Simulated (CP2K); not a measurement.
# The C K edge of cyclopentane in the gas phase

The C K edge of one free molecule of cyclopentane (C₅H₁₀), computed by linear-response time-dependent DFT in CP2K (PBE with 45 % exact exchange, aug-cc-pVDZ basis) at a relaxed geometry; the core level is corrected by the GW2X method. Each line is drawn as a Gaussian of 0.4 eV full width. The dashed line marks the ionisation threshold.

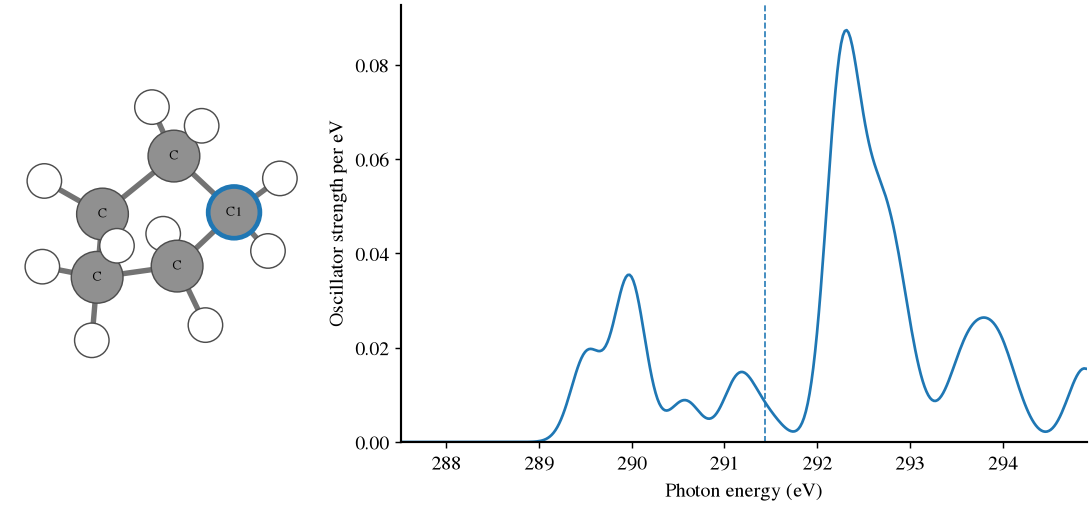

The first maximum lies at 289.6 eV, 1.9 eV below the threshold at 291.4 eV. C1 stands for five atoms with the same bonds; the curves are for one atom. Against measured spectra such C 1s lines come out up to 2.5 eV too high, by how much varies from molecule to molecule. Vibrations aren't included. Past the threshold the finite basis replaces the continuum by separate lines, which shouldn't be read one by one.

Cost of the run (CP2K, core-level spectrum, PBEh(45%), all-electron, C5H10, 15 atoms, basis aug-cc-pVDZ): 29 s of wall time on 2 threads of Arm Neoverse V1, shared host.
